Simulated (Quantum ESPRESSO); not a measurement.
# GaN/Ga(1-x)Al(x)N (10-10) interfaces, on the lattice of GaN, stepped through the share x of Al, part 4 of 10

Aim: how the results for GaN/Ga(1-x)Al(x)N (10-10) interfaces, on the lattice of GaN change with the share x of Al.

Quantum ESPRESSO 7.5; plane-wave DFT, LDA, GBRV ultrasoft pseudopotentials.

So far. Step 2 (Relaxing cell and ions of the reference):  The last row is no step: it is a fresh SCF in the final cell with a new plane-wave basis, +2 meV from the row before. Step 5 (Relaxing cell and ions, 0.25):  The last row is no step: it is a fresh SCF in the final cell with a new plane-wave basis, +3 meV from the row before.

## (6) SCF with pw.x, 0.25

m0.bulk.in reads:

```
&control
  prefix = 'm0.bulk'
  outdir = './out'
  pseudo_dir = './pseudo'
  calculation = 'scf'
  tprnfor = .true.
/
&system
  ibrav = 0
  nat = 8
  ntyp = 3
  ecutwfc = 40
  ecutrho = 200
  occupations = 'smearing'
  smearing = 'fd'
  degauss = 0.002
  nbnd = 44
/
&electrons
  conv_thr = 1e-09
  mixing_beta = 0.4
  electron_maxstep = 120
/
ATOMIC_SPECIES
  Al  26.9815  al_lda_v1.uspp.F.UPF
  N   14.0070  n_lda_v1.2.uspp.F.UPF
  Ga  69.7230  ga_lda_v1.4.uspp.F.UPF
CELL_PARAMETERS angstrom
  3.15391494600000 0.00000000000000 0.00000000000000
  0.00000000000000 5.14194925300000 0.00000000000000
  0.00000000000000 0.00000000000000 5.40952616400000
ATOMIC_POSITIONS crystal
  Al  0.500000000000 0.499625401400 0.167737433000
  N   0.500000000000 0.867908939300 0.168017274100
  Ga  0.000000000000 0.001161310600 0.331112216300
  N   0.000000000000 0.381048342000 0.325806767800
  Ga  0.000000000000 0.500306753600 0.666733011200
  N   0.000000000000 0.878200440900 0.666942930900
  Ga  0.500000000000 0.000930747200 0.834485600900
  N   0.500000000000 0.378818065100 0.839164766000
K_POINTS automatic
  10 6 6 0 0 0
```

Started as:

```sh
$ OMP_NUM_THREADS=1 mpirun -n 4 pw.x -nk 4 -in m0.bulk.in > m0.bulk.out
```

Output:

```text
[banner, memory and clock lines left out]
Program PWSCF v.7.5 starts
[citation notice left out]

[...]
Message from routine setup:
[...]
bravais-lattice index     =            0
     lattice parameter (alat)  =       5.9600  a.u.
     unit-cell volume          =     592.0162 (a.u.)^3
     number of atoms/cell      =            8
     number of atomic types    =            3
     number of electrons       =        80.00
     number of Kohn-Sham states=           44
     kinetic-energy cutoff     =      40.0000  Ry
     charge density cutoff     =     200.0000  Ry
     scf convergence threshold =      1.0E-09
     mixing beta               =       0.4000
     number of iterations used =            8  plain     mixing
     Exchange-correlation=  SLA  PZ   NOGX NOGC
                           (   1   1   0   0   0   0   0)

[...]
PseudoPot. # 1 for Al read from file:
     ./pseudo/al_lda_v1.uspp.F.UPF
     Pseudo is Ultrasoft + core correction, Zval =  3.0
     Generated by new atomic code, or converted to UPF format
     Using radial grid of  893 points,  3 beta functions with:
                l(1) =   0
                l(2) =   1
                l(3) =   2
     Q(r) pseudized with  8 coefficients,  rinner =    0.900   0.900   0.900
                                                       0.900   0.900

     PseudoPot. # 2 for N  read from file:
     ./pseudo/n_lda_v1.2.uspp.F.UPF
     Pseudo is Ultrasoft + core correction, Zval =  5.0
     Generated by new atomic code, or converted to UPF format
     Using radial grid of  729 points,  4 beta functions with:
                l(1) =   0
                l(2) =   0
                l(3) =   1
                l(4) =   1
     Q(r) pseudized with  8 coefficients,  rinner =    0.900   0.900   0.900

     PseudoPot. # 3 for Ga read from file:
     ./pseudo/ga_lda_v1.4.uspp.F.UPF
     Pseudo is Ultrasoft + core correction, Zval = 19.0
     Generated by new atomic code, or converted to UPF format
     Using radial grid of  871 points,  6 beta functions with:
                l(1) =   0
                l(2) =   0
                l(3) =   1
                l(4) =   1
                l(5) =   2
                l(6) =   2
     Q(r) pseudized with  8 coefficients,  rinner =    1.250   1.250   1.250
                                                       1.250   1.250

     atomic species   valence    mass     pseudopotential
     Al                3.00    26.98150     Al( 1.00)
     N                 5.00    14.00700     N ( 1.00)
     Ga               19.00    69.72300     Ga( 1.00)

      2 Sym. Ops. (no inversion) found

[...]
number of k points=   120  Fermi-Dirac smearing, width (Ry)=  0.0020

     Number of k-points >= 100: set verbosity='high' to print them.

     Dense  grid:    28343 G-vectors     FFT dimensions: (  27,  45,  48)

     Smooth grid:    20185 G-vectors     FFT dimensions: (  24,  40,  45)

     Check: negative core charge=   -0.000001

     Initial potential from superposition of free atoms

     starting charge      76.9978, renormalised to      80.0000
     Starting wfcs are   56 randomized atomic wfcs

     per-process dynamical memory:    83.0 Mb

     Self-consistent Calculation

     iteration #  1     ecut=    40.00 Ry     beta= 0.40
     Davidson diagonalization with overlap
     ethr =  1.00E-02,  avg # of iterations =  2.4

     total energy              =   -1328.32587101 Ry
     estimated scf accuracy    <      13.01269460 Ry

     iteration #  2     ecut=    40.00 Ry     beta= 0.40
[...]
total energy              =   -1332.59483372 Ry
     estimated scf accuracy    <       0.90122007 Ry

     iteration #  3     ecut=    40.00 Ry     beta= 0.40
[...]
total energy              =   -1332.64889729 Ry
     estimated scf accuracy    <       0.08580051 Ry

     iteration #  4     ecut=    40.00 Ry     beta= 0.40
[...]
total energy              =   -1332.66253296 Ry
     estimated scf accuracy    <       0.00861396 Ry

     iteration #  5     ecut=    40.00 Ry     beta= 0.40
[...]
total energy              =   -1332.66284549 Ry
     estimated scf accuracy    <       0.00273528 Ry

     iteration #  6     ecut=    40.00 Ry     beta= 0.40
[...]
total energy              =   -1332.66265952 Ry
     estimated scf accuracy    <       0.00068862 Ry

[...]
iteration #  9     ecut=    40.00 Ry     beta= 0.40
[...]
total energy              =   -1332.66289275 Ry
     estimated scf accuracy    <       0.00000014 Ry

     iteration # 10     ecut=    40.00 Ry     beta= 0.40
[...]
total energy              =   -1332.66289279 Ry
     estimated scf accuracy    <       0.00000002 Ry

     iteration # 11     ecut=    40.00 Ry     beta= 0.40
[...]
total energy              =   -1332.66289280 Ry
     estimated scf accuracy    <       0.00000001 Ry

     iteration # 12     ecut=    40.00 Ry     beta= 0.40
[...]
End of self-consistent calculation

     Number of k-points >= 100: set verbosity='high' to print the bands.

     the Fermi energy is    11.5551 ev

!    total energy              =   -1332.66289280 Ry
     estimated scf accuracy    <          6.4E-10 Ry
     smearing contrib. (-TS)   =      -0.00000000 Ry
     internal energy E=F+TS    =   -1332.66289280 Ry

     The total energy is F=E-TS. E is the sum of the following terms:
     one-electron contribution =   -1112.08750606 Ry
     hartree contribution      =     597.82602711 Ry
     xc contribution           =    -169.51891313 Ry
     ewald contribution        =    -648.88250072 Ry

     convergence has been achieved in  12 iterations

     Forces acting on atoms (cartesian axes, Ry/au):

     atom    1 type  1   force =     0.00000000   -0.00043282   -0.00009237
     atom    2 type  2   force =     0.00000000   -0.00017349   -0.00000865
     atom    3 type  3   force =     0.00000000   -0.00004336    0.00031115
     atom    4 type  2   force =     0.00000000   -0.00004032    0.00013432
     atom    5 type  3   force =     0.00000000    0.00027101   -0.00020642
     atom    6 type  2   force =     0.00000000    0.00003071    0.00019125
     atom    7 type  3   force =     0.00000000    0.00016198   -0.00007518
     atom    8 type  2   force =     0.00000000    0.00022629   -0.00025411

     Total force =     0.000804     Total SCF correction =     0.000073

[...]
```

Run time: 80 s. Hardware: 4 MPI ranks of Arm Neoverse V1, shared host; peak memory 0.53 GiB.

Read from the output:

```
free energy                          : -18131.8024 eV
Fermi energy                         : 11.56 eV
valence top, on the run's zero       : 9.976 eV
conduction bottom, on the run's zero : 12.49 eV
gap by band count                    : 2.513 eV
```

## (7) Potential by pp.x, 0.25

m0.bulk.pot.in reads:

```
&inputpp
  prefix = 'm0.bulk'
  outdir = './out'
  filplot = 'm0.bulk.pot.dat'
  plot_num = 11
/
```

Started as:

```sh
$ OMP_NUM_THREADS=1 mpirun -n 4 pp.x -in m0.bulk.pot.in > m0.bulk.pot.out
```

Output:

```text
[banner, memory and clock lines left out]
Program POST-PROC v.7.5 starts

          URL

     ./out/m0.bulk.save/

     IMPORTANT: XC functional enforced from input :
     Exchange-correlation= PZ
                           (   1   1   0   0   0   0   0)
     Any further DFT definition will be discarded
     Please, verify this is what you really want

     Check: negative core charge=   -0.000001

     Calling punch_plot, plot_num =  11
     Writing data to file  m0.bulk.pot.dat
     Message from routine chdens:
     namelist plot not found or invalid, exiting
```

Wall time 0.87 s (4 MPI ranks); peak memory 0.09 GiB.

Electrostatic potential energy of an electron; zero at the highest filled level of the SCF mesh. The potential energy, planar mean by z:

```
z (Å)  potential energy, planar mean (eV)
  0.0                                1.04
  0.5                               -3.67
  1.0                               -10.1
  1.5                               -10.3
  2.0                               -7.74
  2.5                               0.237
  3.0                              -0.959
  3.5                               -9.42
  4.0                               -9.60
  4.5                               -10.3
  5.0                               -2.97
```

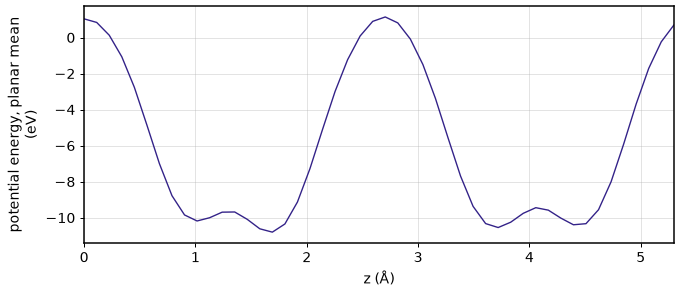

Potential energy, planar mean, plotted against z.

(Continued in part 5 of 10.)

[Logs are printed without paths, hosts, clocks, repeated set-up lines and the standing remarks that a program may print on its own settings, such as how far it seeks lower states.]

[Hosts, paths, dates, database ids (printed as entryN), source tags and the programs' standing remarks are cut or masked in the printed files.]

[Maps of the electrostatic potential energy from the unnamed code leave out the sawtooth potential of an applied field or a dipole correction, so their vacuum need not be flat; planar profiles and work functions include it.]
